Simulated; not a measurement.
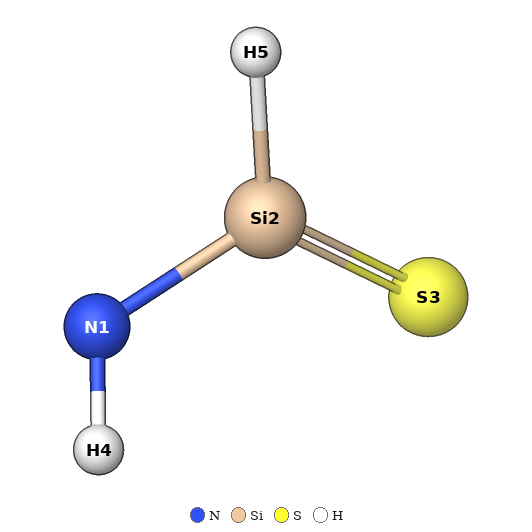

Atoms carry their numbers in the input. State: neutral, doublet. Computed geometry: PBE0-D4/def2-TZVP optimisation. No frequency run is at hand to confirm it as a minimum.

Give these bond angles: Si2–N1–H4, N1–Si2–S3, N1–Si2–H5, S3–Si2–H5.

```json
{"angle": "Si2–N1–H4", "degrees": "123.2"}
{"angle": "N1–Si2–S3", "degrees": "121.3"}
{"angle": "N1–Si2–H5", "degrees": "111.0"}
{"angle": "S3–Si2–H5", "degrees": "127.0"}
```

Run time: the PBE0-D4/def2-TZVP relaxation behind this (5 atoms in its input) took 45 s on 2 threads of Arm Neoverse V2. The host was shared, so the time is rough. The program was a development build.
